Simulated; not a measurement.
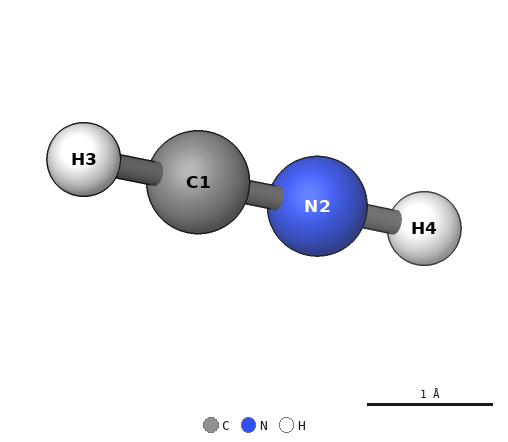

Charge +1, singlet. The computed structure is the end point of a PBE-D4/def2-SVP optimisation. No frequency run is at hand to confirm it as a minimum.

Describe the coordination of atom 2.

N2 has 2 neighbours (C1 at 1.15, H4 at 1.03 Å); the arrangement is linear.

What is the geometry at C1?

C1 has 2 neighbours (N2 at 1.15, H3 at 1.10 Å); the arrangement is linear.

Cost: the run behind this (4 atoms in its input) needed 7.5 s on 2 threads of Arm Neoverse V1. The host was shared, so the time is rough. The program was a development build.
